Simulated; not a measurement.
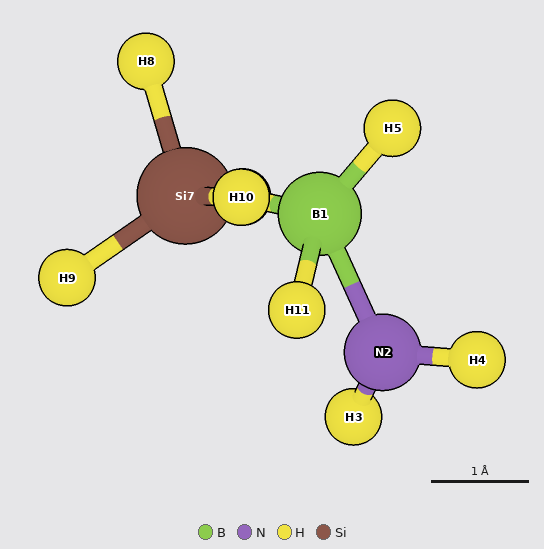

Figure 1. The input geometry (ball-and-stick view, seen at a tilt; atoms are numbered from 1 in the order of the input). Bond lengths as drawn: B–H 1.20 to 1.39 Å, B–N 1.58 Å, H–N 1.01 Å and H–Si 1.49 Å.

## Molecular dynamics, with input and output: BSiNH$_{8}$ (part 1 of 3)

The run: molecular dynamics of BSiNH$_{8}$. Method and program: RKS B3LYP-D4/6-31G*.

It belongs to a series of runs on one base structure; here: dynamics from the highest image of the converged band. Figures and captions count atoms from 1; the log counts them from 0 in places.

The input:
```yaml
crystal:
  periodic: [false, false, false]
  atoms:
    - { symbol: B, position_ang: [-0.250125, 0.219325, 0.541329] }
    - { symbol: "N", position_ang: [0.364801, -0.305234, 1.896801] }
    - { symbol: H, position_ang: [-0.247259, -0.780477, 2.546738] }
    - { symbol: H, position_ang: [1.307951, -0.670228, 1.883397] }
    - { symbol: H, position_ang: [0.484791, 0.132023, -0.4016] }
    - { symbol: H, position_ang: [-1.415693, -0.021196, 0.39694] }
    - { symbol: Si, position_ang: [-0.395722, 2.46164, 0.625155] }
    - { symbol: H, position_ang: [-0.981746, 2.598072, -0.734564] }
    - { symbol: H, position_ang: [-1.341298, 3.076023, 1.60336] }
    - { symbol: H, position_ang: [0.868509, 3.254451, 0.668844] }
    - { symbol: H, position_ang: [0.146891, 1.008602, 1.620502] }
basis:
  gaussian: { orbitals: "6-31G*" }
hamiltonian:
  xc: b3lyp
  dispersion: d4
md:
  timestep: 0.5
  n_steps: 200
  ensemble: nve
  temperature: 100.0
  initial_velocities: maxwell_boltzmann
  seed: 11049
```

Machine: 1 thread of Arm Neoverse V1, 24 GiB of memory available, shared host.

Launch command:
```bash
dft run input.yaml --threads 1 --pin off --max-ram 2048MiB --backend cpu --events-out ev --progress --plain --runs-dir out
```

The program's output:
```
Engine: dft, aarch64-unknown-linux-gnu
Functional definition: B3LYP
  parameter a0 = 0.2
  parameter ax = 0.72
  parameter ac = 0.81
  exchange = (1 - a0 - ax)*slater_x + ax*b88_x + a0*exact_x
  correlation = (1 - ac)*vwn_rpa_c + ac*lyp_c
769 factors; integrals over basis functions are off by at most 6.7e-4 eV
mean field evaluation 1: about -10168.0338 eV, gradient 4.7e1 eV
mean field evaluation 2: about -10162.1562 eV, gradient 6.8e1 eV
mean field evaluation 4: about -10172.6765 eV, gradient 2.2e0 eV
mean field evaluation 8: about -10172.7046 eV, gradient 9.6e-2 eV
mean field evaluation 16: about -10172.7046 eV, gradient 3.7e-5 eV
mean field -10172.70460079 eV, -373.8399987722 hartree, gradient 3.7e-5 eV, S^2 0.000000; 0 other end points of the search recorded, 0 dependent functions left out
the calculation of the forces begins
reference -10172.70484400 eV, -373.8400077099 hartree; 17, 17 occupied and 48, 48 virtual orbitals, 769 factors
md step     0: t =     0.00 fs  T =   100.0 K  F+E_penalty+E_count = -10172.97466877 eV  E_kin = 0.116334 eV  conserved = -10172.85833477 eV  (24 SCF iters)
these checks for a lower state are left out or cut short: starts, cluster_reference, orbital_swaps, neighbouring_geometries, increment
769 factors; integrals over basis functions are off by at most 6.7e-4 eV
mean field -10172.70311014 eV, -373.8399439920 hartree, gradient 4.7e-5 eV, S^2 0.000000; 0 other end points of the search recorded, 0 dependent functions left out
the calculation of the forces begins
reference -10172.70335339 eV, -373.8399529313 hartree; 17, 17 occupied and 48, 48 virtual orbitals, 769 factors
md step     1: t =     0.50 fs  T =    98.8 K  F+E_penalty+E_count = -10172.97319992 eV  E_kin = 0.114916 eV  conserved = -10172.85828427 eV  (25 SCF iters)
[... from here on the SCF iterations and repeated set-up lines of each step are left out, up to the last step ...]
md step     2: t =     1.00 fs  T =    95.5 K  F+E_penalty+E_count = -10172.96927601 eV  E_kin = 0.111126 eV  conserved = -10172.85814962 eV  (25 SCF iters)
md step     3: t =     1.50 fs  T =    92.0 K  F+E_penalty+E_count = -10172.96499154 eV  E_kin = 0.107009 eV  conserved = -10172.85798256 eV  (24 SCF iters)
md step     4: t =     2.00 fs  T =    90.3 K  F+E_penalty+E_count = -10172.96293916 eV  E_kin = 0.105090 eV  conserved = -10172.85784934 eV  (24 SCF iters)
md step     5: t =     2.50 fs  T =    92.3 K  F+E_penalty+E_count = -10172.96519621 eV  E_kin = 0.107402 eV  conserved = -10172.85779440 eV  (24 SCF iters)
md step     6: t =     3.00 fs  T =    98.7 K  F+E_penalty+E_count = -10172.97264845 eV  E_kin = 0.114834 eV  conserved = -10172.85781443 eV  (24 SCF iters)
md step     7: t =     3.50 fs  T =   109.3 K  F+E_penalty+E_count = -10172.98503799 eV  E_kin = 0.127175 eV  conserved = -10172.85786279 eV  (24 SCF iters)
md step     8: t =     4.00 fs  T =   123.6 K  F+E_penalty+E_count = -10173.00167673 eV  E_kin = 0.143798 eV  conserved = -10172.85787899 eV  (24 SCF iters)
md step     9: t =     4.50 fs  T =   141.5 K  F+E_penalty+E_count = -10173.02237938 eV  E_kin = 0.164555 eV  conserved = -10172.85782400 eV  (25 SCF iters, 3 dispersion substeps)
md step    10: t =     5.00 fs  T =   163.7 K  F+E_penalty+E_count = -10173.04809377 eV  E_kin = 0.190396 eV  conserved = -10172.85769785 eV  (24 SCF iters, 3 dispersion substeps)
md step    11: t =     5.50 fs  T =   192.0 K  F+E_penalty+E_count = -10173.08093251 eV  E_kin = 0.223390 eV  conserved = -10172.85754218 eV  (24 SCF iters, 3 dispersion substeps)
md step    12: t =     6.00 fs  T =   228.8 K  F+E_penalty+E_count = -10173.12357238 eV  E_kin = 0.266140 eV  conserved = -10172.85743190 eV  (24 SCF iters, 3 dispersion substeps)
md step    13: t =     6.50 fs  T =   275.7 K  F+E_penalty+E_count = -10173.17815497 eV  E_kin = 0.320691 eV  conserved = -10172.85746411 eV  (24 SCF iters, 3 dispersion substeps)
md step    14: t =     7.00 fs  T =   332.8 K  F+E_penalty+E_count = -10173.24489186 eV  E_kin = 0.387152 eV  conserved = -10172.85774028 eV  (24 SCF iters, 3 dispersion substeps)
md step    15: t =     7.50 fs  T =   397.5 K  F+E_penalty+E_count = -10173.32070488 eV  E_kin = 0.462386 eV  conserved = -10172.85831919 eV  (24 SCF iters, 3 dispersion substeps)
md step    16: t =     8.00 fs  T =   463.8 K  F+E_penalty+E_count = -10173.39862978 eV  E_kin = 0.539510 eV  conserved = -10172.85911957 eV  (24 SCF iters, 3 dispersion substeps)
md step    17: t =     8.50 fs  T =   523.9 K  F+E_penalty+E_count = -10173.46931793 eV  E_kin = 0.609520 eV  conserved = -10172.85979757 eV  (24 SCF iters, 3 dispersion substeps)
md step    18: t =     9.00 fs  T =   572.5 K  F+E_penalty+E_count = -10173.52580485 eV  E_kin = 0.666029 eV  conserved = -10172.85977547 eV  (24 SCF iters, 3 dispersion substeps)
md step    19: t =     9.50 fs  T =   612.2 K  F+E_penalty+E_count = -10173.57091915 eV  E_kin = 0.712239 eV  conserved = -10172.85868061 eV  (23 SCF iters, 3 dispersion substeps)
md step    20: t =    10.00 fs  T =   657.5 K  F+E_penalty+E_count = -10173.62210039 eV  E_kin = 0.764941 eV  conserved = -10172.85715923 eV  (24 SCF iters, 3 dispersion substeps)
md step    21: t =    10.50 fs  T =   726.1 K  F+E_penalty+E_count = -10173.70150202 eV  E_kin = 0.844707 eV  conserved = -10172.85679453 eV  (24 SCF iters, 3 dispersion substeps)
md step    22: t =    11.00 fs  T =   821.5 K  F+E_penalty+E_count = -10173.81404590 eV  E_kin = 0.955680 eV  conserved = -10172.85836608 eV  (25 SCF iters, 3 dispersion substeps)
md step    23: t =    11.50 fs  T =   925.7 K  F+E_penalty+E_count = -10173.93760928 eV  E_kin = 1.076867 eV  conserved = -10172.86074219 eV  (25 SCF iters, 3 dispersion substeps)
md step    24: t =    12.00 fs  T =  1011.2 K  F+E_penalty+E_count = -10174.03862039 eV  E_kin = 1.176362 eV  conserved = -10172.86225832 eV  (24 SCF iters, 3 dispersion substeps)
md step    25: t =    12.50 fs  T =  1059.7 K  F+E_penalty+E_count = -10174.09514703 eV  E_kin = 1.232794 eV  conserved = -10172.86235273 eV  (24 SCF iters, 3 dispersion substeps)
md step    26: t =    13.00 fs  T =  1069.4 K  F+E_penalty+E_count = -10174.10561945 eV  E_kin = 1.244130 eV  conserved = -10172.86148972 eV  (24 SCF iters, 3 dispersion substeps)
md step    27: t =    13.50 fs  T =  1051.0 K  F+E_penalty+E_count = -10174.08296941 eV  E_kin = 1.222642 eV  conserved = -10172.86032786 eV  (24 SCF iters, 3 dispersion substeps)
md step    28: t =    14.00 fs  T =  1019.4 K  F+E_penalty+E_count = -10174.04518429 eV  E_kin = 1.185904 eV  conserved = -10172.85928033 eV  (24 SCF iters, 3 dispersion substeps)
md step    29: t =    14.50 fs  T =   988.9 K  F+E_penalty+E_count = -10174.00893824 eV  E_kin = 1.150435 eV  conserved = -10172.85850339 eV  (24 SCF iters, 3 dispersion substeps)
md step    30: t =    15.00 fs  T =   970.4 K  F+E_penalty+E_count = -10173.98690859 eV  E_kin = 1.128890 eV  conserved = -10172.85801829 eV  (24 SCF iters, 3 dispersion substeps)
md step    31: t =    15.50 fs  T =   970.8 K  F+E_penalty+E_count = -10173.98720176 eV  E_kin = 1.129397 eV  conserved = -10172.85780455 eV  (24 SCF iters, 3 dispersion substeps)
md step    32: t =    16.00 fs  T =   993.4 K  F+E_penalty+E_count = -10174.01351006 eV  E_kin = 1.155662 eV  conserved = -10172.85784822 eV  (24 SCF iters, 3 dispersion substeps)
md step    33: t =    16.50 fs  T =  1037.6 K  F+E_penalty+E_count = -10174.06526525 eV  E_kin = 1.207108 eV  conserved = -10172.85815758 eV  (23 SCF iters, 3 dispersion substeps)
md step    34: t =    17.00 fs  T =  1099.2 K  F+E_penalty+E_count = -10174.13752280 eV  E_kin = 1.278761 eV  conserved = -10172.85876215 eV  (24 SCF iters, 3 dispersion substeps)
md step    35: t =    17.50 fs  T =  1169.8 K  F+E_penalty+E_count = -10174.22059968 eV  E_kin = 1.360907 eV  conserved = -10172.85969242 eV  (24 SCF iters, 3 dispersion substeps)
md step    36: t =    18.00 fs  T =  1236.9 K  F+E_penalty+E_count = -10174.29981055 eV  E_kin = 1.438885 eV  conserved = -10172.86092509 eV  (23 SCF iters, 3 dispersion substeps)
md step    37: t =    18.50 fs  T =  1284.2 K  F+E_penalty+E_count = -10174.35618767 eV  E_kin = 1.493916 eV  conserved = -10172.86227125 eV  (23 SCF iters, 3 dispersion substeps)
md step    38: t =    19.00 fs  T =  1295.1 K  F+E_penalty+E_count = -10174.36985928 eV  E_kin = 1.506629 eV  conserved = -10172.86322983 eV  (23 SCF iters, 3 dispersion substeps)
md step    39: t =    19.50 fs  T =  1259.3 K  F+E_penalty+E_count = -10174.32802730 eV  E_kin = 1.465040 eV  conserved = -10172.86298767 eV  (23 SCF iters, 3 dispersion substeps)
md step    40: t =    20.00 fs  T =  1182.7 K  F+E_penalty+E_count = -10174.23685584 eV  E_kin = 1.375900 eV  conserved = -10172.86095626 eV  (23 SCF iters, 3 dispersion substeps)
md step    41: t =    20.50 fs  T =  1092.4 K  F+E_penalty+E_count = -10174.12871382 eV  E_kin = 1.270835 eV  conserved = -10172.85787916 eV  (24 SCF iters, 3 dispersion substeps)
md step    42: t =    21.00 fs  T =  1026.1 K  F+E_penalty+E_count = -10174.04973900 eV  E_kin = 1.193708 eV  conserved = -10172.85603063 eV  (24 SCF iters, 3 dispersion substeps)
md step    43: t =    21.50 fs  T =  1005.8 K  F+E_penalty+E_count = -10174.02711927 eV  E_kin = 1.170099 eV  conserved = -10172.85702054 eV  (24 SCF iters, 3 dispersion substeps)
md step    44: t =    22.00 fs  T =  1020.3 K  F+E_penalty+E_count = -10174.04673199 eV  E_kin = 1.186990 eV  conserved = -10172.85974189 eV  (24 SCF iters, 3 dispersion substeps)
md step    45: t =    22.50 fs  T =  1036.9 K  F+E_penalty+E_count = -10174.06810277 eV  E_kin = 1.206262 eV  conserved = -10172.86184044 eV  (24 SCF iters, 3 dispersion substeps)
md step    46: t =    23.00 fs  T =  1027.8 K  F+E_penalty+E_count = -10174.05785594 eV  E_kin = 1.195635 eV  conserved = -10172.86222055 eV  (25 SCF iters, 3 dispersion substeps)
md step    47: t =    23.50 fs  T =   985.1 K  F+E_penalty+E_count = -10174.00730169 eV  E_kin = 1.146013 eV  conserved = -10172.86128864 eV  (23 SCF iters, 3 dispersion substeps)
md step    48: t =    24.00 fs  T =   918.4 K  F+E_penalty+E_count = -10173.92827678 eV  E_kin = 1.068399 eV  conserved = -10172.85987806 eV  (24 SCF iters, 3 dispersion substeps)
md step    49: t =    24.50 fs  T =   844.7 K  F+E_penalty+E_count = -10173.84123637 eV  E_kin = 0.982663 eV  conserved = -10172.85857289 eV  (24 SCF iters, 3 dispersion substeps)
md step    50: t =    25.00 fs  T =   780.8 K  F+E_penalty+E_count = -10173.76602464 eV  E_kin = 0.908390 eV  conserved = -10172.85763481 eV  (24 SCF iters, 3 dispersion substeps)
md step    51: t =    25.50 fs  T =   739.4 K  F+E_penalty+E_count = -10173.71727752 eV  E_kin = 0.860138 eV  conserved = -10172.85713982 eV  (24 SCF iters, 3 dispersion substeps)
md step    52: t =    26.00 fs  T =   726.9 K  F+E_penalty+E_count = -10173.70278915 eV  E_kin = 0.845689 eV  conserved = -10172.85710038 eV  (24 SCF iters, 3 dispersion substeps)
md step    53: t =    26.50 fs  T =   744.0 K  F+E_penalty+E_count = -10173.72306916 eV  E_kin = 0.865541 eV  conserved = -10172.85752779 eV  (24 SCF iters, 3 dispersion substeps)
md step    54: t =    27.00 fs  T =   784.6 K  F+E_penalty+E_count = -10173.77114436 eV  E_kin = 0.912704 eV  conserved = -10172.85843989 eV  (24 SCF iters, 3 dispersion substeps)
md step    55: t =    27.50 fs  T =   836.1 K  F+E_penalty+E_count = -10173.83248046 eV  E_kin = 0.972663 eV  conserved = -10172.85981793 eV  (24 SCF iters, 3 dispersion substeps)
md step    56: t =    28.00 fs  T =   880.4 K  F+E_penalty+E_count = -10173.88573942 eV  E_kin = 1.024252 eV  conserved = -10172.86148709 eV  (24 SCF iters, 3 dispersion substeps)
md step    57: t =    28.50 fs  T =   896.8 K  F+E_penalty+E_count = -10173.90618775 eV  E_kin = 1.043259 eV  conserved = -10172.86292886 eV  (24 SCF iters, 3 dispersion substeps)
md step    58: t =    29.00 fs  T =   869.1 K  F+E_penalty+E_count = -10173.87430374 eV  E_kin = 1.011103 eV  conserved = -10172.86320030 eV  (24 SCF iters, 3 dispersion substeps)
md step    59: t =    29.50 fs  T =   798.1 K  F+E_penalty+E_count = -10173.78985678 eV  E_kin = 0.928407 eV  conserved = -10172.86144991 eV  (25 SCF iters, 3 dispersion substeps)
md step    60: t =    30.00 fs  T =   708.7 K  F+E_penalty+E_count = -10173.68274775 eV  E_kin = 0.824501 eV  conserved = -10172.85824658 eV  (24 SCF iters, 3 dispersion substeps)
md step    61: t =    30.50 fs  T =   641.2 K  F+E_penalty+E_count = -10173.60212249 eV  E_kin = 0.745991 eV  conserved = -10172.85613111 eV  (25 SCF iters, 3 dispersion substeps)
md step    62: t =    31.00 fs  T =   620.6 K  F+E_penalty+E_count = -10173.57911383 eV  E_kin = 0.721946 eV  conserved = -10172.85716806 eV  (24 SCF iters, 3 dispersion substeps)
md step    63: t =    31.50 fs  T =   634.4 K  F+E_penalty+E_count = -10173.59819864 eV  E_kin = 0.737999 eV  conserved = -10172.86019952 eV  (24 SCF iters, 3 dispersion substeps)
md step    64: t =    32.00 fs  T =   645.3 K  F+E_penalty+E_count = -10173.61317777 eV  E_kin = 0.750729 eV  conserved = -10172.86244915 eV  (24 SCF iters, 3 dispersion substeps)
md step    65: t =    32.50 fs  T =   622.6 K  F+E_penalty+E_count = -10173.58694857 eV  E_kin = 0.724287 eV  conserved = -10172.86266145 eV  (24 SCF iters, 3 dispersion substeps)
md step    66: t =    33.00 fs  T =   559.3 K  F+E_penalty+E_count = -10173.51202475 eV  E_kin = 0.650635 eV  conserved = -10172.86138944 eV  (24 SCF iters, 3 dispersion substeps)
md step    67: t =    33.50 fs  T =   468.5 K  F+E_penalty+E_count = -10173.40462584 eV  E_kin = 0.544983 eV  conserved = -10172.85964303 eV  (24 SCF iters, 3 dispersion substeps)
md step    68: t =    34.00 fs  T =   371.3 K  F+E_penalty+E_count = -10173.29008085 eV  E_kin = 0.431987 eV  conserved = -10172.85809343 eV  (24 SCF iters, 3 dispersion substeps)
md step    69: t =    34.50 fs  T =   288.0 K  F+E_penalty+E_count = -10173.19203324 eV  E_kin = 0.335014 eV  conserved = -10172.85701877 eV  (24 SCF iters, 3 dispersion substeps)
md step    70: t =    35.00 fs  T =   232.9 K  F+E_penalty+E_count = -10173.12738311 eV  E_kin = 0.270910 eV  conserved = -10172.85647325 eV  (24 SCF iters, 3 dispersion substeps)
md step    71: t =    35.50 fs  T =   213.6 K  F+E_penalty+E_count = -10173.10488298 eV  E_kin = 0.248457 eV  conserved = -10172.85642616 eV  (22 SCF iters, 3 dispersion substeps)
md step    72: t =    36.00 fs  T =   230.8 K  F+E_penalty+E_count = -10173.12532667 eV  E_kin = 0.268487 eV  conserved = -10172.85683957 eV  (24 SCF iters, 3 dispersion substeps)
md step    73: t =    36.50 fs  T =   278.9 K  F+E_penalty+E_count = -10173.18211582 eV  E_kin = 0.324424 eV  conserved = -10172.85769197 eV  (24 SCF iters, 3 dispersion substeps)
md step    74: t =    37.00 fs  T =   346.3 K  F+E_penalty+E_count = -10173.26182623 eV  E_kin = 0.402886 eV  conserved = -10172.85893992 eV  (24 SCF iters, 3 dispersion substeps)
md step    75: t =    37.50 fs  T =   416.9 K  F+E_penalty+E_count = -10173.34536105 eV  E_kin = 0.484959 eV  conserved = -10172.86040174 eV  (24 SCF iters, 3 dispersion substeps)
md step    76: t =    38.00 fs  T =   472.6 K  F+E_penalty+E_count = -10173.41140252 eV  E_kin = 0.549811 eV  conserved = -10172.86159124 eV  (24 SCF iters, 3 dispersion substeps)
md step    77: t =    38.50 fs  T =   500.8 K  F+E_penalty+E_count = -10173.44434845 eV  E_kin = 0.582658 eV  conserved = -10172.86169089 eV  (23 SCF iters, 3 dispersion substeps)
md step    78: t =    39.00 fs  T =   503.9 K  F+E_penalty+E_count = -10173.44629175 eV  E_kin = 0.586204 eV  conserved = -10172.86008742 eV  (24 SCF iters, 3 dispersion substeps)
md step    79: t =    39.50 fs  T =   504.5 K  F+E_penalty+E_count = -10173.44438522 eV  E_kin = 0.586878 eV  conserved = -10172.85750679 eV  (24 SCF iters, 3 dispersion substeps)
md step    80: t =    40.00 fs  T =   534.6 K  F+E_penalty+E_count = -10173.47816411 eV  E_kin = 0.621936 eV  conserved = -10172.85622789 eV  (25 SCF iters, 3 dispersion substeps)
md step    81: t =    40.50 fs  T =   609.2 K  F+E_penalty+E_count = -10173.56646593 eV  E_kin = 0.708670 eV  conserved = -10172.85779638 eV  (24 SCF iters, 3 dispersion substeps)
md step    82: t =    41.00 fs  T =   709.3 K  F+E_penalty+E_count = -10173.68612782 eV  E_kin = 0.825188 eV  conserved = -10172.86093979 eV  (25 SCF iters, 3 dispersion substeps)
md step    83: t =    41.50 fs  T =   796.4 K  F+E_penalty+E_count = -10173.78968770 eV  E_kin = 0.926495 eV  conserved = -10172.86319235 eV  (24 SCF iters, 3 dispersion substeps)
md step    84: t =    42.00 fs  T =   840.1 K  F+E_penalty+E_count = -10173.84082692 eV  E_kin = 0.977329 eV  conserved = -10172.86349759 eV  (24 SCF iters, 3 dispersion substeps)
md step    85: t =    42.50 fs  T =   833.2 K  F+E_penalty+E_count = -10173.83163986 eV  E_kin = 0.969271 eV  conserved = -10172.86236895 eV  (24 SCF iters, 3 dispersion substeps)
```
